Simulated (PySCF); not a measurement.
# Run report: CH$_{4}$O$_{3}$Si, geometry relaxation

The run: geometry relaxation of CH$_{4}$O$_{3}$Si. Method and program: PBE0-D3(BJ)/def2-SVP geometry optimisation, gas phase (PySCF 2.14.0).

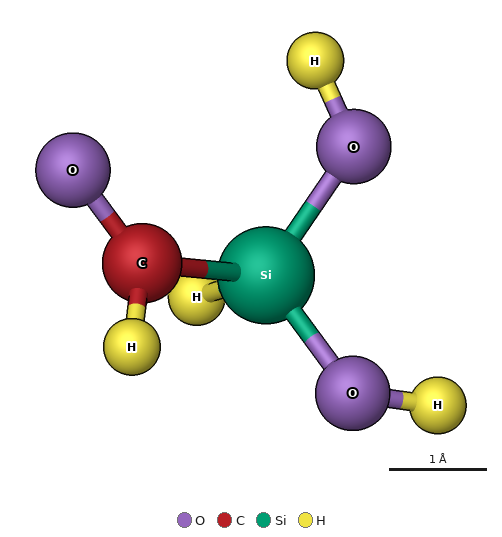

Fig. 1: The starting structure (ball-and-stick view, seen at a tilt).

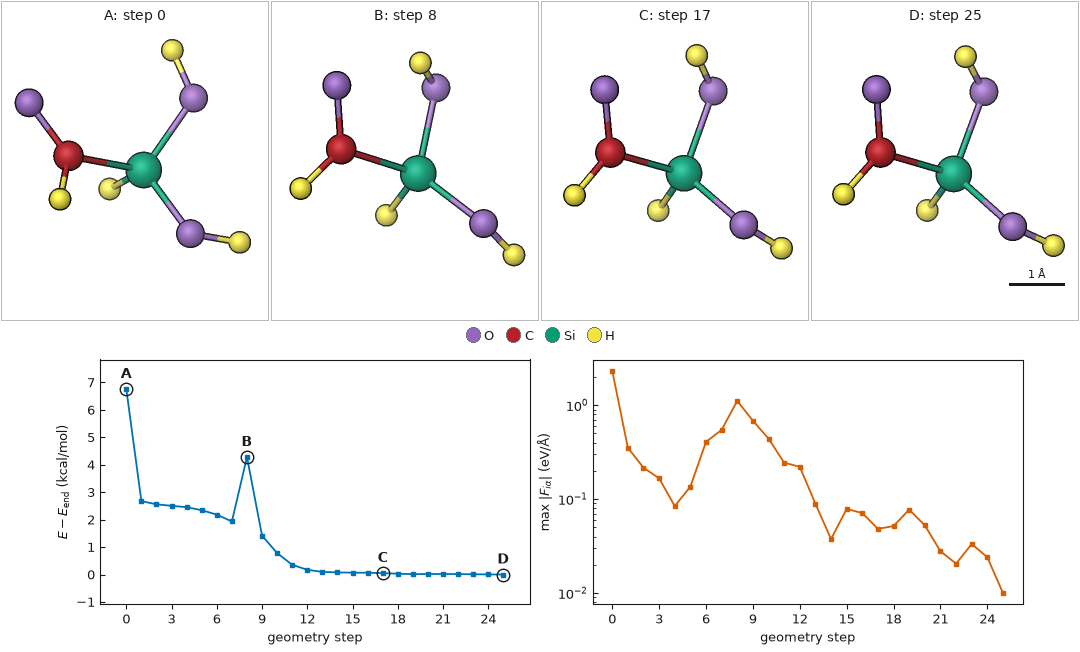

Fig. 2: Frames of the relaxation (ball-and-stick view, seen at a tilt) above the curves, on which the letters mark them (steps are counted from 0).

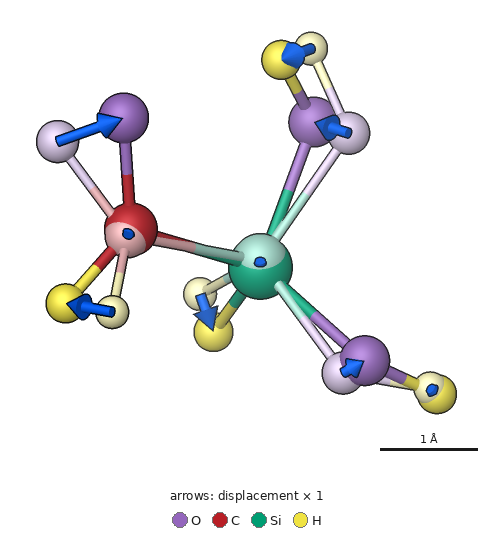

Fig. 3: Start (faint) and end (solid) with the displacements as blue arrows, at true length (ball-and-stick view, seen at a tilt). The two geometries are laid on each other by the best rigid fit. O1 moves most after the best rigid fit: 0.77 Å. By element the largest moves are O 0.77 Å, H 0.61 Å, C 0.10 Å, Si 0.10 Å. Distances before and after: Si3–O4 1.579 → 1.656 Å, Si3–O5 1.614 → 1.650 Å, C2–H6 1.104 → 1.123 Å, Si3–H7 1.469 → 1.487 Å. Among the angles that change: Si3–O5–H9 121.6° → 109.8°, C2–Si3–O5 111.2° → 101.8°, O1–C2–Si3 124.2° → 116.1°. The energy falls by 6.76 kcal/mol in 25 geometry steps. The largest force component goes from 2.3 to 0.01 eV/Å. (Atoms are counted from 1 in the order of the input.)

The input and output of the run follow.

### The input
```
{"job": {"xc": "PBE0", "basis": "def2-SVP", "d3": "d3bj", "grid": 1, "shake": 0.01, "kind": "geom"}, "charge": 0, "multiplicity": 1}
O      2.321710     0.554500    -0.106070
C      1.413650    -0.187480    -0.424440
Si    -0.337430    -0.161260     0.376470
O     -1.197300    -1.000910    -0.647890
O     -0.918570     1.342600     0.459990
H      1.613350    -0.935490    -1.210800
H     -0.261420    -0.762900     1.714150
H     -2.166620    -0.931810    -0.638360
H     -0.409570     2.065600     0.870470
```

The first line tells a small driver script what to run in PySCF; the rest is the geometry in Å.

Command:
```bash
OMP_NUM_THREADS=1 python <driver script> task.json out
```

### What the program printed
```
step   0  E = -555.02960464  max force = 0.045401
step   1  E = -555.03610807  max force = 0.006855
step   2  E = -555.03629141  max force = 0.004208
step   3  E = -555.03637943  max force = 0.003245
step   4  E = -555.03645972  max force = 0.001640
step   5  E = -555.03663305  max force = 0.002641
step   6  E = -555.03689019  max force = 0.007914
step   7  E = -555.03728852  max force = 0.010623
step   8  E = -555.03354943  max force = 0.021639
step   9  E = -555.03811117  max force = 0.013296
step  10  E = -555.03912096  max force = 0.008589
step  11  E = -555.03980309  max force = 0.004756
step  12  E = -555.04009490  max force = 0.004294
step  13  E = -555.04021480  max force = 0.001740
step  14  E = -555.04024591  max force = 0.000732
step  15  E = -555.04026127  max force = 0.001531
step  16  E = -555.04026572  max force = 0.001382
step  17  E = -555.04028528  max force = 0.000939
step  18  E = -555.04032211  max force = 0.001006
step  19  E = -555.04034702  max force = 0.001505
step  20  E = -555.04033795  max force = 0.001023
step  21  E = -555.04033670  max force = 0.000542
step  22  E = -555.04034474  max force = 0.000400
step  23  E = -555.04035290  max force = 0.000648
step  24  E = -555.04036197  max force = 0.000468
step  25  E = -555.04037053  max force = 0.000194
optimisation converged
```

### Trajectory as extended XYZ (Å, eV, eV/Å), 23 of the 26 frames kept, from step=0 to step=25
```
9
Properties=species:S:1:pos:R:3:forces:R:3 step=0 energy=-15103.12482
O     2.3217    0.5545   -0.1061   -0.4574   0.0064   0.1133
C     1.4137   -0.1875   -0.4244    0.4137   0.4738   0.5487
Si   -0.3374   -0.1613    0.3765    2.3346   0.4513   1.1178
O    -1.1973   -1.0009   -0.6479   -2.3154  -1.3787  -1.6830
O    -0.9186    1.3426    0.4600   -0.1678   1.9392   0.3701
H     1.6134   -0.9355   -1.2108   -0.0196  -0.5390  -0.5716
H    -0.2614   -0.7629    1.7142    0.0054  -0.2214   0.4578
H    -2.1666   -0.9318   -0.6384    0.5654  -0.1356  -0.0531
H    -0.4096    2.0656    0.8705   -0.3590  -0.5958  -0.3000
9
Properties=species:S:1:pos:R:3:forces:R:3 step=1 energy=-15103.30179
O     2.2167    0.6854   -0.0159    0.1524   0.1907   0.1123
C     1.4291   -0.1437   -0.4009   -0.2487  -0.2638  -0.1927
Si   -0.3315   -0.1915    0.3605   -0.1255  -0.0499  -0.2283
O    -1.2704   -1.0737   -0.6883    0.3525   0.2213   0.2066
O    -0.9061    1.3627    0.4449   -0.1216  -0.2605  -0.0650
H     1.7147   -0.8673   -1.2188    0.0529   0.0349   0.0557
H    -0.2685   -0.8068    1.7165   -0.0186  -0.0278   0.0328
H    -2.2221   -1.0003   -0.6019   -0.1929  -0.0119   0.0176
H    -0.3028    2.0188    0.7982    0.1495   0.1671   0.0609
9
Properties=species:S:1:pos:R:3:forces:R:3 step=2 energy=-15103.30678
O     2.1902    0.6910   -0.0003    0.1447   0.0545  -0.0432
C     1.4260   -0.1509   -0.4126   -0.2164  -0.0781   0.0569
Si   -0.3296   -0.1937    0.3561   -0.0716  -0.0840  -0.1549
O    -1.2779   -1.0650   -0.6833    0.0106   0.1099   0.0949
O    -0.8995    1.3598    0.4448    0.0390  -0.0278   0.0362
H     1.7361   -0.8693   -1.2239    0.0731   0.0580   0.0361
H    -0.2656   -0.8138    1.7125    0.0064   0.0024   0.0001
H    -2.2326   -0.9944   -0.5874    0.0126  -0.0282  -0.0013
H    -0.2880    2.0201    0.7884    0.0016  -0.0067  -0.0249
9
Properties=species:S:1:pos:R:3:forces:R:3 step=3 energy=-15103.30918
O     2.1956    0.6915   -0.0103   -0.1142  -0.0419  -0.0228
C     1.4217   -0.1501   -0.4137    0.1328   0.0589   0.0415
Si   -0.3333   -0.1966    0.3510    0.0004  -0.0063   0.0304
O    -1.2920   -1.0548   -0.6798   -0.1669   0.0032  -0.0229
O    -0.8943    1.3572    0.4495    0.1022   0.1454   0.0908
H     1.7478   -0.8674   -1.2165   -0.0197  -0.0300  -0.0104
H    -0.2660   -0.8215    1.7065    0.0120   0.0003  -0.0249
H    -2.2482   -0.9924   -0.5729    0.1355  -0.0270  -0.0092
H    -0.2723    2.0178    0.7805   -0.0821  -0.1027  -0.0725
9
Properties=species:S:1:pos:R:3:forces:R:3 step=5 energy=-15103.31608
O     2.1392    0.7191   -0.0242    0.0208  -0.0053  -0.0270
C     1.4057   -0.1591   -0.4242   -0.0041   0.0673  -0.0135
Si   -0.3466   -0.2012    0.3427    0.0644   0.0394   0.0855
O    -1.3454   -1.0236   -0.6750    0.0716  -0.0370  -0.1097
O    -0.8453    1.3702    0.4819   -0.1338  -0.0825   0.0003
H     1.7685   -0.8826   -1.2046    0.0057  -0.0324   0.0147
H    -0.2530   -0.8491    1.6836   -0.0393  -0.0283   0.0072
H    -2.2928   -0.9926   -0.5303   -0.1211   0.0001   0.0374
H    -0.1713    2.0026    0.7443    0.1358   0.0788   0.0050
9
Properties=species:S:1:pos:R:3:forces:R:3 step=6 energy=-15103.32307
O     2.0576    0.7627   -0.0720    0.1598   0.0459  -0.0475
C     1.3778   -0.1706   -0.4412   -0.1142   0.0660  -0.0940
Si   -0.3691   -0.2046    0.3372    0.1201   0.0709   0.1795
O    -1.4354   -0.9543   -0.6641    0.2823  -0.0480  -0.2479
O    -0.7517    1.3898    0.5508   -0.4069  -0.2495  -0.0041
H     1.7923   -0.9148   -1.1741    0.0098  -0.0336   0.0571
H    -0.2500   -0.9082    1.6459   -0.1011  -0.0487   0.0368
H    -2.3667   -0.9820   -0.4561   -0.3122   0.0081   0.1224
H     0.0042    1.9658    0.6679    0.3624   0.1888  -0.0023
9
Properties=species:S:1:pos:R:3:forces:R:3 step=7 energy=-15103.33391
O     2.0123    0.7942   -0.1393    0.2315   0.0963  -0.0740
C     1.3579   -0.1764   -0.4522   -0.1818   0.0131  -0.1462
Si   -0.3846   -0.2011    0.3439    0.1234   0.0581   0.2072
O    -1.4948   -0.8895   -0.6544    0.4270  -0.0072  -0.3191
O    -0.6750    1.4034    0.6155   -0.5462  -0.3242   0.0583
H     1.7942   -0.9517   -1.1386    0.0035  -0.0225   0.0837
H    -0.2655   -0.9564    1.6225   -0.1283  -0.0412   0.0552
H    -2.4106   -0.9672   -0.4040   -0.4017  -0.0100   0.1876
H     0.1251    1.9284    0.6009    0.4727   0.2377  -0.0526
9
Properties=species:S:1:pos:R:3:forces:R:3 step=8 energy=-15103.23217
O     1.8488    0.8293   -0.6404    0.3214   0.3043  -0.1946
C     1.2810   -0.2292   -0.5204   -0.4216  -0.5766  -0.3585
Si   -0.4097   -0.1510    0.4316    0.2633  -0.4532   0.3358
O    -1.7143   -0.4869   -0.5275    0.9272   0.5209  -0.5439
O    -0.1869    1.3998    0.9531   -1.1127  -0.3897   0.2961
H     1.7648   -1.1617   -0.9216   -0.0382   0.0503   0.0494
H    -0.3884   -1.1448    1.5367   -0.0705   0.1286   0.1707
H    -2.5335   -0.8229   -0.1928   -0.5708  -0.2443   0.4264
H     0.3972    1.7512    0.2756    0.7017   0.6597  -0.1814
9
Properties=species:S:1:pos:R:3:forces:R:3 step=9 energy=-15103.35630
O     1.9452    0.8385   -0.3896    0.2236   0.2591  -0.0540
C     1.3166   -0.1898   -0.4818   -0.3001  -0.3803  -0.2517
Si   -0.4066   -0.1765    0.3908    0.0739  -0.0639   0.1764
O    -1.6075   -0.7009   -0.6150    0.6837   0.2097  -0.3679
O    -0.4611    1.4241    0.7982   -0.6435  -0.4012   0.1941
H     1.7622   -1.0672   -1.0267   -0.0130   0.0456   0.0781
H    -0.3399   -1.0636    1.5842   -0.1063   0.0439   0.0801
H    -2.4785   -0.9091   -0.2953   -0.4339  -0.0905   0.2828
H     0.3287    1.8283    0.4295    0.5156   0.3776  -0.1380
9
Properties=species:S:1:pos:R:3:forces:R:3 step=10 energy=-15103.38378
O     2.0085    0.8160   -0.3810    0.0114   0.2686   0.0320
C     1.3319   -0.1807   -0.4763   -0.2306  -0.4417  -0.0677
Si   -0.3934   -0.1763    0.3998   -0.0487   0.0022  -0.1240
O    -1.5357   -0.7480   -0.6570    0.3900   0.1262  -0.0547
O    -0.5527    1.4281    0.7715   -0.0132  -0.1862   0.0598
H     1.7288   -1.0711   -1.0397   -0.0088   0.0587   0.0322
H    -0.3691   -1.0368    1.6159   -0.0399   0.0428   0.0350
H    -2.4272   -0.9213   -0.3521   -0.1206  -0.0171   0.1078
H     0.2677    1.8739    0.5132    0.0604   0.1465  -0.0203
9
Properties=species:S:1:pos:R:3:forces:R:3 step=11 energy=-15103.40234
O     1.9553    0.8222   -0.4609   -0.0149   0.0297  -0.0313
C     1.3151   -0.2068   -0.4870   -0.0483  -0.0502   0.0112
Si   -0.3876   -0.1773    0.4141   -0.0106   0.0315   0.0384
O    -1.5292   -0.6961   -0.6629   -0.0729  -0.0226  -0.0199
O    -0.5028    1.4206    0.8223    0.2445   0.0011  -0.0476
H     1.7316   -1.1070   -1.0126    0.0042   0.0035  -0.0010
H    -0.4064   -1.0509    1.6215   -0.0237   0.0387   0.0072
H    -2.4157   -0.8976   -0.3431    0.1360   0.0385  -0.0262
H     0.2987    1.8768    0.5028   -0.2143  -0.0701   0.0694
9
Properties=species:S:1:pos:R:3:forces:R:3 step=13 energy=-15103.41354
O     1.8814    0.8040   -0.6367   -0.0186  -0.0676  -0.0015
C     1.2922   -0.2490   -0.5094    0.0509   0.0895  -0.0109
Si   -0.3736   -0.1754    0.4499    0.0217   0.0084   0.0406
O    -1.5250   -0.5953   -0.6610   -0.0738  -0.0449   0.0092
O    -0.4000    1.4040    0.9262    0.0743   0.0099  -0.0311
H     1.7213   -1.1793   -0.9662   -0.0090  -0.0197  -0.0021
H    -0.4667   -1.0657    1.6387    0.0017   0.0049  -0.0058
H    -2.3971   -0.8379   -0.3346    0.0262   0.0354  -0.0321
H     0.3266    1.8785    0.4873   -0.0735  -0.0160   0.0336
9
Properties=species:S:1:pos:R:3:forces:R:3 step=14 energy=-15103.41439
O     1.8824    0.7893   -0.6602    0.0054  -0.0129   0.0029
C     1.2923   -0.2596   -0.5154    0.0056   0.0233  -0.0073
Si   -0.3677   -0.1760    0.4552   -0.0038   0.0090  -0.0153
O    -1.5250   -0.5839   -0.6567    0.0308  -0.0209   0.0091
O    -0.3877    1.4005    0.9395   -0.0143  -0.0274   0.0291
H     1.7133   -1.1970   -0.9670   -0.0100  -0.0097   0.0038
H    -0.4663   -1.0648    1.6436    0.0039  -0.0073   0.0001
H    -2.4003   -0.8138   -0.3338   -0.0376   0.0195   0.0002
H     0.3182    1.8890    0.4890    0.0200   0.0266  -0.0228
9
Properties=species:S:1:pos:R:3:forces:R:3 step=15 energy=-15103.41481
O     1.8903    0.7709   -0.6741    0.0171   0.0252  -0.0021
C     1.2918   -0.2713   -0.5220   -0.0273  -0.0320   0.0018
Si   -0.3623   -0.1766    0.4581   -0.0233   0.0109  -0.0414
O    -1.5275   -0.5747   -0.6503    0.0787  -0.0119   0.0041
O    -0.3756    1.3976    0.9496   -0.0504  -0.0325   0.0576
H     1.7005   -1.2158   -0.9714   -0.0044   0.0025   0.0026
H    -0.4604   -1.0648    1.6465    0.0041  -0.0106   0.0029
H    -2.4093   -0.7808   -0.3304   -0.0536   0.0155   0.0186
H     0.3117    1.8994    0.4882    0.0591   0.0330  -0.0441
9
Properties=species:S:1:pos:R:3:forces:R:3 step=16 energy=-15103.41493
O     1.8938    0.7430   -0.7018    0.0197   0.0395  -0.0005
C     1.2871   -0.2913   -0.5326   -0.0437  -0.0588   0.0035
Si   -0.3557   -0.1766    0.4633   -0.0249   0.0043  -0.0380
O    -1.5326   -0.5560   -0.6396    0.0711  -0.0141  -0.0036
O    -0.3492    1.3933    0.9670   -0.0514  -0.0064   0.0544
H     1.6807   -1.2455   -0.9760    0.0031   0.0112  -0.0009
H    -0.4558   -1.0655    1.6509    0.0041  -0.0099   0.0008
H    -2.4231   -0.7249   -0.3213   -0.0378   0.0190   0.0225
H     0.3137    1.9072    0.4844    0.0600   0.0153  -0.0383
9
Properties=species:S:1:pos:R:3:forces:R:3 step=17 energy=-15103.41546
O     1.8977    0.7270   -0.7070    0.0113   0.0289  -0.0048
C     1.2830   -0.3027   -0.5379   -0.0316  -0.0483   0.0069
Si   -0.3542   -0.1765    0.4647   -0.0146   0.0000  -0.0143
O    -1.5373   -0.5489   -0.6333    0.0302  -0.0175  -0.0092
O    -0.3357    1.3925    0.9713   -0.0263   0.0155   0.0269
H     1.6676   -1.2598   -0.9827    0.0050   0.0131  -0.0043
H    -0.4523   -1.0653    1.6528    0.0016  -0.0053  -0.0015
H    -2.4334   -0.6879   -0.3146   -0.0099   0.0211   0.0142
H     0.3236    1.9054    0.4810    0.0344  -0.0074  -0.0139
9
Properties=species:S:1:pos:R:3:forces:R:3 step=18 energy=-15103.41646
O     1.8968    0.7026   -0.7169   -0.0071  -0.0074  -0.0028
C     1.2732   -0.3221   -0.5452    0.0030  -0.0021  -0.0006
Si   -0.3544   -0.1762    0.4679    0.0132  -0.0069   0.0340
O    -1.5464   -0.5355   -0.6232   -0.0517  -0.0150  -0.0095
O    -0.3093    1.3926    0.9758    0.0215   0.0403  -0.0325
H     1.6468   -1.2815   -0.9934    0.0053   0.0065  -0.0060
H    -0.4537   -1.0637    1.6573   -0.0018   0.0019  -0.0067
H    -2.4493   -0.6236   -0.3023    0.0350   0.0185  -0.0086
H     0.3552    1.8912    0.4743   -0.0174  -0.0358   0.0327
9
Properties=species:S:1:pos:R:3:forces:R:3 step=19 energy=-15103.41714
O     1.8979    0.6676   -0.7271   -0.0135  -0.0232  -0.0051
C     1.2608   -0.3491   -0.5546    0.0235   0.0174   0.0002
Si   -0.3543   -0.1767    0.4730    0.0227  -0.0070   0.0527
O    -1.5589   -0.5197   -0.6094   -0.0774   0.0078  -0.0061
O    -0.2775    1.3927    0.9774    0.0322   0.0310  -0.0549
H     1.6171   -1.3112   -1.0102    0.0039   0.0019  -0.0053
H    -0.4562   -1.0593    1.6659   -0.0045   0.0017  -0.0085
H    -2.4671   -0.5323   -0.2906    0.0435   0.0032  -0.0167
H     0.3973    1.8719    0.4697   -0.0303  -0.0327   0.0438
9
Properties=species:S:1:pos:R:3:forces:R:3 step=20 energy=-15103.41689
O     1.8930    0.6242   -0.7526   -0.0118  -0.0249   0.0040
C     1.2453   -0.3835   -0.5660    0.0212   0.0234  -0.0053
Si   -0.3538   -0.1765    0.4813    0.0258  -0.0099   0.0394
O    -1.5752   -0.4887   -0.5924   -0.0523   0.0278   0.0002
O    -0.2324    1.3908    0.9845    0.0177   0.0151  -0.0526
H     1.5826   -1.3512   -1.0236   -0.0004  -0.0056  -0.0015
H    -0.4661   -1.0557    1.6752   -0.0040  -0.0010  -0.0067
H    -2.4823   -0.4250   -0.2773    0.0228  -0.0103  -0.0126
H     0.4478    1.8494    0.4652   -0.0190  -0.0146   0.0350
9
Properties=species:S:1:pos:R:3:forces:R:3 step=22 energy=-15103.41708
O     1.9004    0.5888   -0.7549    0.0025  -0.0025   0.0052
C     1.2365   -0.4080   -0.5686   -0.0022  -0.0012  -0.0017
Si   -0.3573   -0.1721    0.4829   -0.0051   0.0047  -0.0137
O    -1.5906   -0.4572   -0.5861    0.0206   0.0144  -0.0033
O    -0.2052    1.3951    0.9779   -0.0094  -0.0137   0.0036
H     1.5570   -1.3800   -1.0292   -0.0057  -0.0054   0.0025
H    -0.4840   -1.0512    1.6749    0.0006   0.0008   0.0050
H    -2.4945   -0.3622   -0.2723   -0.0144  -0.0086   0.0063
H     0.4968    1.8306    0.4698    0.0131   0.0115  -0.0038
9
Properties=species:S:1:pos:R:3:forces:R:3 step=23 energy=-15103.41730
O     1.9073    0.5754   -0.7527    0.0072   0.0071   0.0046
C     1.2346   -0.4155   -0.5677   -0.0100  -0.0125   0.0031
Si   -0.3594   -0.1678    0.4810   -0.0137   0.0041  -0.0268
O    -1.5942   -0.4428   -0.5890    0.0333   0.0074  -0.0033
O    -0.1976    1.3982    0.9759   -0.0129  -0.0110   0.0201
H     1.5478   -1.3908   -1.0266   -0.0051  -0.0027   0.0006
H    -0.4938   -1.0476    1.6717    0.0007   0.0018   0.0066
H    -2.4979   -0.3543   -0.2732   -0.0179  -0.0061   0.0098
H     0.5122    1.8289    0.4750    0.0185   0.0117  -0.0147
9
Properties=species:S:1:pos:R:3:forces:R:3 step=24 energy=-15103.41755
O     1.9165    0.5575   -0.7484    0.0080   0.0082   0.0042
C     1.2315   -0.4254   -0.5660   -0.0107  -0.0123   0.0042
Si   -0.3625   -0.1611    0.4782   -0.0122  -0.0003  -0.0213
O    -1.5983   -0.4236   -0.5935    0.0241   0.0028  -0.0033
O    -0.1862    1.4027    0.9744   -0.0051  -0.0026   0.0194
H     1.5346   -1.4046   -1.0234   -0.0031  -0.0004  -0.0018
H    -0.5075   -1.0416    1.6674   -0.0008   0.0038   0.0053
H    -2.5020   -0.3461   -0.2744   -0.0107  -0.0044   0.0072
H     0.5328    1.8259    0.4799    0.0104   0.0053  -0.0139
9
Properties=species:S:1:pos:R:3:forces:R:3 step=25 energy=-15103.41778
O     1.9287    0.5371   -0.7392    0.0037   0.0026   0.0025
C     1.2280   -0.4359   -0.5626   -0.0025  -0.0051   0.0047
Si   -0.3668   -0.1524    0.4745   -0.0051  -0.0053  -0.0069
O    -1.6021   -0.4013   -0.6004    0.0029  -0.0018  -0.0033
O    -0.1729    1.4087    0.9724    0.0048   0.0045   0.0100
H     1.5189   -1.4190   -1.0198   -0.0012   0.0025  -0.0040
H    -0.5254   -1.0327    1.6625   -0.0024   0.0052   0.0031
H    -2.5058   -0.3425   -0.2768    0.0006  -0.0017   0.0012
H     0.5563    1.8217    0.4837   -0.0008  -0.0008  -0.0073
```

### Results in brief

```csv
quantity,value
outcome,converged
total energy,−555.040371 hartree
dipole moment,2.07 D
point group,C1
hardware,"1 CPU thread, shared host"
wall time,78 s
peak memory,0.38 GiB
```

Hardware used: one thread of Arm Neoverse V1. The machine was shared with other jobs.
